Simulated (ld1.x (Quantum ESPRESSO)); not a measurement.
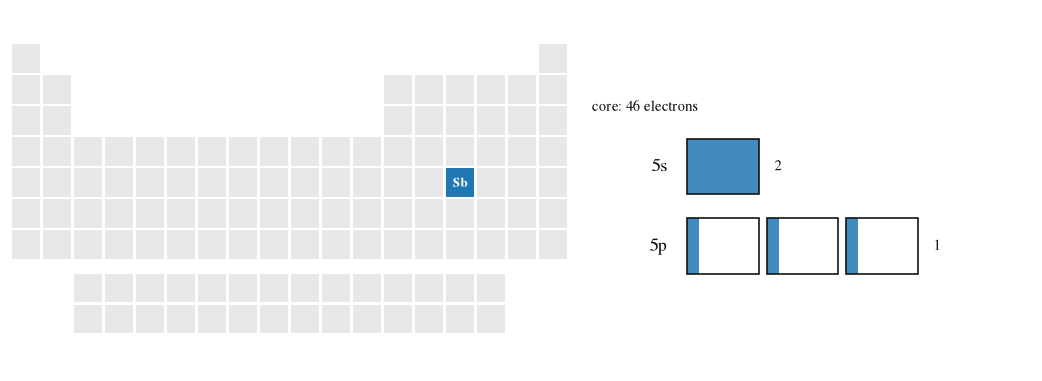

*Left, the place of antimony in the periodic table; right, the valence shells of the reference configuration: a box for each of the 2l + 1 orbitals, shaded by the share of the shell that is filled, with the electron count at the right.*

Pseudopotential generation for Sb (part 1 of 2)

- system: antimony (Sb, Z = 51), core [Kr] 4d10, reference valence 5s2 5p1 (an ion of charge +2), valence charge 5.
- method: TM potential, Wu–Cohen, scalar-relativistic, made with ld1.x (Quantum ESPRESSO) 7.5

## The input
```
 &input
   title='Sb', zed=51., rel=1, dft='WC', iswitch=3,
   config='[Kr] 4d10 5s2 5p1',
   nld=2, rlderiv=2.00, eminld=-4.0, emaxld=5.0, deld=0.02
 /
 &inputp
   pseudotype=2, tm=.true., lloc=-1, rcloc=1.60,
   nlcc=.true., new_core_ps=.true., rcore=1.10,
   file_pseudopw='Sb.UPF', file_wfcaegen='ae.wfc', file_wfcncgen='nc.wfc', file_beta='beta', file_chi='chi'
 /
2
5S  1  0   2.00   0.00  1.85  1.85  0.0
5P  2  1   1.00   0.00  1.85  1.85  0.0
 &test
   configts(1)='5s2 5p1'
 /
```

## Input of the test run
```
 &input
   title='Sb', zed=51., rel=1, dft='WC', iswitch=2,
   config='[Kr] 4d10 5s2 5p1'
 /
 &test
   file_pseudo='Sb.UPF', nconf=8,
   configts(1)='5s2 5p1',
   configts(2)='5s2 5p3',
   configts(3)='5s2 5p2',
   configts(4)='5s2 5p0',
   configts(5)='5s0 5p5',
   configts(6)='5s1 5p3',
   configts(7)='5s1 5p4',
   configts(8)='5s1 5p0'
 /
```

Run as:
```bash
ld1.x < Sb.in > Sb.out
```

## Output
```
     Program LD1 v.7.5
     --------------------------- All-electron run ----------------------------

     Sb
     scalar relativistic calculation

     atomic number is 51.00
     dft =WC   lsd =0 sic =0 latt =0  beta=0.20 tr2=1.0E-14
     Exchange-correlation= WC
                           (   1   4  11   4   0   0   0)
     mesh =1243 r(mesh) =  98.80758 a.u. xmin = -7.00 dx = 0.01250
     1 Ry =  13.60569312 eV, c = 137.03599908

     n l     nl                  e(Ry)          e(Ha)          e(eV)
     1 0     1S 1( 2.00)     -2228.5206     -1114.2603    -30320.5671
     2 0     2S 1( 2.00)      -340.2698      -170.1349     -4629.6062
     2 1     2P 1( 6.00)      -305.6752      -152.8376     -4158.9226
     3 0     3S 1( 2.00)       -67.7935       -33.8968      -922.3778
     3 1     3P 1( 6.00)       -56.5149       -28.2574      -768.9243
     4 0     4S 1( 2.00)       -12.2874        -6.1437      -167.1780
     4 1     4P 1( 6.00)        -8.8314        -4.4157      -120.1574
     3 2     3D 1(10.00)       -39.2836       -19.6418      -534.4805
     4 2     4D 1(10.00)        -3.8108        -1.9054       -51.8482
     5 0     5S 1( 2.00)        -2.1725        -1.0863       -29.5587
     5 1     5P 1( 1.00)        -1.4816        -0.7408       -20.1585

     final scf error:  6.0E-16 reached in  24 iterations

     Etot =  -12959.591091 Ry,   -6479.795546 Ha, -176324.219385 eV

     Ekin =   13554.497370 Ry,    6777.248685 Ha,  184418.331647 eV
     Encl =  -31279.982804 Ry,  -15639.991402 Ha, -425585.846928 eV
     Eh   =    5103.546243 Ry,    2551.773121 Ha,   69437.284015 eV
     Exc  =    -337.651899 Ry,    -168.825949 Ha,   -4593.988119 eV

     normalization and overlap integrals

     s(1S/1S) =  1.000000  <r> =   0.0284  <r2> =    0.0011  r(max) =   0.0184
     s(2S/2S) =  1.000000  <r> =   0.1226  <r2> =    0.0177  r(max) =   0.1034
     s(2P/2P) =  1.000000  <r> =   0.1071  <r2> =    0.0140  r(max) =   0.0826
     s(3S/3S) =  1.000000  <r> =   0.3307  <r2> =    0.1250  r(max) =   0.2991
     s(3P/3P) =  1.000000  <r> =   0.3288  <r2> =    0.1255  r(max) =   0.2918
     s(4S/4S) =  1.000000  <r> =   0.7905  <r2> =    0.7068  r(max) =   0.7266
     s(4P/4P) =  1.000000  <r> =   0.8519  <r2> =    0.8285  r(max) =   0.7639
     s(3D/3D) =  1.000000  <r> =   0.3055  <r2> =    0.1107  r(max) =   0.2449
     s(4D/4D) =  1.000000  <r> =   1.0257  <r2> =    1.2403  r(max) =   0.8442
     s(5S/5S) =  1.000000  <r> =   2.0818  <r2> =    4.8735  r(max) =   1.8325
     s(5P/5P) =  1.000000  <r> =   2.4810  <r2> =    6.9574  r(max) =   2.1558

     ------------------------ End of All-electron run ------------------------

     --------------------- Generating NC pseudopotential ---------------------

      Generating local potential from pseudized AE potential:
      Matching radius rcloc =   1.6000

      Local pseudo, rcloc= 1.597 Estimated cut-off energy=     9.33 Ry

      Computing core charge for nlcc:

       r > 1.11 : true rho core
      Core charge pseudized with two Bessel functions
      Integrated core pseudo-charge :  25.01

      Wfc   5S  rcut= 1.856  Using Troullier-Martins method

      Wfc   5P  rcut= 1.856  Using Troullier-Martins method

     ------------------- End of pseudopotential generation -------------------

     --------------------------- All-electron run ----------------------------

     Sb
     scalar relativistic calculation

     atomic number is 51.00
     dft =WC   lsd =0 sic =0 latt =0  beta=0.20 tr2=1.0E-14
     Exchange-correlation= WC
                           (   1   4  11   4   0   0   0)
     mesh =1243 r(mesh) =  98.80758 a.u. xmin = -7.00 dx = 0.01250
     1 Ry =  13.60569312 eV, c = 137.03599908

     n l     nl                  e(Ry)          e(Ha)          e(eV)
     1 0     1S 1( 2.00)     -2228.5206     -1114.2603    -30320.5671
     2 0     2S 1( 2.00)      -340.2698      -170.1349     -4629.6062
     2 1     2P 1( 6.00)      -305.6752      -152.8376     -4158.9226
     3 0     3S 1( 2.00)       -67.7935       -33.8968      -922.3778
     3 1     3P 1( 6.00)       -56.5149       -28.2574      -768.9243
     4 0     4S 1( 2.00)       -12.2874        -6.1437      -167.1780
     4 1     4P 1( 6.00)        -8.8314        -4.4157      -120.1574
     3 2     3D 1(10.00)       -39.2836       -19.6418      -534.4805
     4 2     4D 1(10.00)        -3.8108        -1.9054       -51.8482
     5 0     5S 1( 2.00)        -2.1725        -1.0863       -29.5587
     5 1     5P 1( 1.00)        -1.4816        -0.7408       -20.1585

     final scf error:  6.0E-16 reached in  24 iterations

     Etot =  -12959.591091 Ry,   -6479.795546 Ha, -176324.219385 eV

     Ekin =   13554.497370 Ry,    6777.248685 Ha,  184418.331647 eV
     Encl =  -31279.982804 Ry,  -15639.991402 Ha, -425585.846928 eV
     Eh   =    5103.546243 Ry,    2551.773121 Ha,   69437.284015 eV
     Exc  =    -337.651899 Ry,    -168.825949 Ha,   -4593.988119 eV

     normalization and overlap integrals

     s(1S/1S) =  1.000000  <r> =   0.0284  <r2> =    0.0011  r(max) =   0.0184
     s(2S/2S) =  1.000000  <r> =   0.1226  <r2> =    0.0177  r(max) =   0.1034
     s(2P/2P) =  1.000000  <r> =   0.1071  <r2> =    0.0140  r(max) =   0.0826
     s(3S/3S) =  1.000000  <r> =   0.3307  <r2> =    0.1250  r(max) =   0.2991
     s(3P/3P) =  1.000000  <r> =   0.3288  <r2> =    0.1255  r(max) =   0.2918
     s(4S/4S) =  1.000000  <r> =   0.7905  <r2> =    0.7068  r(max) =   0.7266
     s(4P/4P) =  1.000000  <r> =   0.8519  <r2> =    0.8285  r(max) =   0.7639
     s(3D/3D) =  1.000000  <r> =   0.3055  <r2> =    0.1107  r(max) =   0.2449
     s(4D/4D) =  1.000000  <r> =   1.0257  <r2> =    1.2403  r(max) =   0.8442
     s(5S/5S) =  1.000000  <r> =   2.0818  <r2> =    4.8735  r(max) =   1.8325
     s(5P/5P) =  1.000000  <r> =   2.4810  <r2> =    6.9574  r(max) =   2.1558

     ------------------------ End of All-electron run ------------------------

     Computing logarithmic derivative in   1.98763
     Computing logarithmic derivative in   1.98763
     Computing the partial wave expansion
     R is outside the sphere for l=    0 j= 0.00
     R is outside the sphere for l=    1 j= 0.00

     ---------------------- Testing the pseudopotential ----------------------

     Sb
     scalar relativistic calculation

     atomic number is 51.00   valence charge is  5.00
     dft =WC   lsd =0 sic =0 latt =0  beta=0.20 tr2=1.0E-14
     mesh =1243 r(mesh) =  98.80758 xmin = -7.00 dx = 0.01250

     n l     nl             e AE (Ry)        e PS (Ry)    De AE-PS (Ry)
     1 0     5S   1( 2.00)       -2.17252       -2.17253        0.00001
     2 1     5P   1( 1.00)       -1.48162       -1.48162       -0.00000

     eps = 2.5E-17  iter =  4

     Etot =  -12959.591091 Ry,   -6479.795546 Ha, -176324.219385 eV
     Etotps =   -69.125564 Ry,     -34.562782 Ha,    -940.501212 eV

     Ekin =       2.297312 Ry,       1.148656 Ha,      31.256523 eV
     Encl =     -15.494664 Ry,      -7.747332 Ha,    -210.815642 eV
     Ehrt =       3.643940 Ry,       1.821970 Ha,      49.578325 eV
     Ecxc =     -62.291072 Ry,     -31.145536 Ha,    -847.513215 eV
     (Ecc =     -59.932239 Ry,     -29.966119 Ha,    -815.419652 eV)
     Epseu=       2.718920 Ry,       1.359460 Ha,      36.992796 eV

     ---------------------- End of pseudopotential test ----------------------
```

## Output of the test run (extracts)
```
     ---------------------- Testing the pseudopotential ----------------------

     Sb
     scalar relativistic calculation

     atomic number is 51.00   valence charge is  5.00
     dft =WC   lsd =0 sic =0 latt =0  beta=0.20 tr2=1.0E-14
     mesh =1243 r(mesh) =  98.80758 xmin = -7.00 dx = 0.01250

     n l     nl             e AE (Ry)        e PS (Ry)    De AE-PS (Ry)
     1 0     5S   1( 2.00)       -2.17252       -2.17253        0.00001
     2 1     5P   1( 1.00)       -1.48162       -1.48162       -0.00000

     eps = 2.8E-17  iter =  4

     Etot =  -12959.591091 Ry,   -6479.795546 Ha, -176324.219385 eV
     Etotps =   -69.125564 Ry,     -34.562782 Ha,    -940.501212 eV

     Ekin =       2.297312 Ry,       1.148656 Ha,      31.256523 eV
     Encl =     -15.494664 Ry,      -7.747332 Ha,    -210.815642 eV
     Ehrt =       3.643940 Ry,       1.821970 Ha,      49.578325 eV
     Ecxc =     -62.291072 Ry,     -31.145536 Ha,    -847.513215 eV
     (Ecc =     -59.932239 Ry,     -29.966119 Ha,    -815.419652 eV)
     Epseu=       2.718920 Ry,       1.359460 Ha,      36.992797 eV

     ---------------------- End of pseudopotential test ----------------------

     ---------------------- Testing the pseudopotential ----------------------

     Sb
     scalar relativistic calculation

     atomic number is 51.00   valence charge is  5.00
     dft =WC   lsd =0 sic =0 latt =0  beta=0.20 tr2=1.0E-14
     mesh =1243 r(mesh) =  98.80758 xmin = -7.00 dx = 0.01250

     n l     nl             e AE (Ry)        e PS (Ry)    De AE-PS (Ry)
     1 0     5S   1( 2.00)       -0.94723       -0.94585       -0.00138
     2 1     5P   1( 3.00)       -0.35606       -0.35659        0.00053

     eps = 7.8E-15  iter = 19

     Etot =  -12961.383834 Ry,   -6480.691917 Ha, -176348.610899 eV
     Etotps =   -70.918373 Ry,     -35.459187 Ha,    -964.893625 eV
     dEtot_ae =      -1.792743 Ry
     dEtot_ps =      -1.792809 Ry,   Delta E=       0.000066 Ry

     Ekin =       3.227370 Ry,       1.613685 Ha,      43.910610 eV
     Encl =     -22.375262 Ry,     -11.187631 Ha,    -304.430944 eV
     Ehrt =       8.582329 Ry,       4.291165 Ha,     116.768539 eV
     Ecxc =     -63.316544 Ry,     -31.658272 Ha,    -861.465462 eV
     (Ecc =     -59.932239 Ry,     -29.966119 Ha,    -815.419652 eV)
     Epseu=       2.963732 Ry,       1.481866 Ha,      40.323633 eV

     ---------------------- End of pseudopotential test ----------------------

     ---------------------- Testing the pseudopotential ----------------------

     Sb
     scalar relativistic calculation

     atomic number is 51.00   valence charge is  5.00
     dft =WC   lsd =0 sic =0 latt =0  beta=0.20 tr2=1.0E-14
     mesh =1243 r(mesh) =  98.80758 xmin = -7.00 dx = 0.01250

     n l     nl             e AE (Ry)        e PS (Ry)    De AE-PS (Ry)
     1 0     5S   1( 2.00)       -1.52458       -1.52290       -0.00168
     2 1     5P   1( 2.00)       -0.88557       -0.88518       -0.00039

     eps = 9.7E-16  iter =  9

     Etot =  -12960.769831 Ry,   -6480.384916 Ha, -176340.256959 eV
     Etotps =   -70.304155 Ry,     -35.152078 Ha,    -956.536760 eV
     dEtot_ae =      -1.178740 Ry
     dEtot_ps =      -1.178591 Ry,   Delta E=      -0.000149 Ry

     Ekin =       2.870644 Ry,       1.435322 Ha,      39.057097 eV
     Encl =     -19.220842 Ry,      -9.610421 Ha,    -261.512885 eV
     Ehrt =       5.977116 Ry,       2.988558 Ha,      81.322809 eV
     Ecxc =     -62.846838 Ry,     -31.423419 Ha,    -855.074798 eV
     (Ecc =     -59.932239 Ry,     -29.966119 Ha,    -815.419652 eV)
     Epseu=       2.915766 Ry,       1.457883 Ha,      39.671017 eV

     ---------------------- End of pseudopotential test ----------------------

     ---------------------- Testing the pseudopotential ----------------------

     Sb
     scalar relativistic calculation

     atomic number is 51.00   valence charge is  5.00
     dft =WC   lsd =0 sic =0 latt =0  beta=0.20 tr2=1.0E-14
     mesh =1243 r(mesh) =  98.80758 xmin = -7.00 dx = 0.01250

     n l     nl             e AE (Ry)        e PS (Ry)    De AE-PS (Ry)
     1 0     5S   1( 2.00)       -2.86887       -2.87733        0.00845  !
     2 1     5P   1( 0.00)       -2.12353       -2.13063        0.00710  !

     eps = 1.7E-16  iter =  6

     Etot =  -12957.792127 Ry,   -6478.896064 Ha, -176299.743234 eV
     Etotps =   -67.323567 Ry,     -33.661783 Ha,    -915.983790 eV
     dEtot_ae =       1.798964 Ry
     dEtot_ps =       1.801997 Ry,   Delta E=      -0.003033 Ry

     Ekin =       1.511894 Ry,       0.755947 Ha,      20.570362 eV
     Encl =     -11.218192 Ry,      -5.609096 Ha,    -152.631277 eV
     Ehrt =       1.778903 Ry,       0.889451 Ha,      24.203202 eV
     Ecxc =     -61.662071 Ry,     -30.831035 Ha,    -838.955212 eV
     (Ecc =     -59.932239 Ry,     -29.966119 Ha,    -815.419652 eV)
     Epseu=       2.265900 Ry,       1.132950 Ha,      30.829135 eV

     ---------------------- End of pseudopotential test ----------------------
```

(Continued in part 2.) Outcome of the run: generated, with a ghost state.

Timing: the run behind this took 1.3 s of wall time on one thread (processor not recorded).
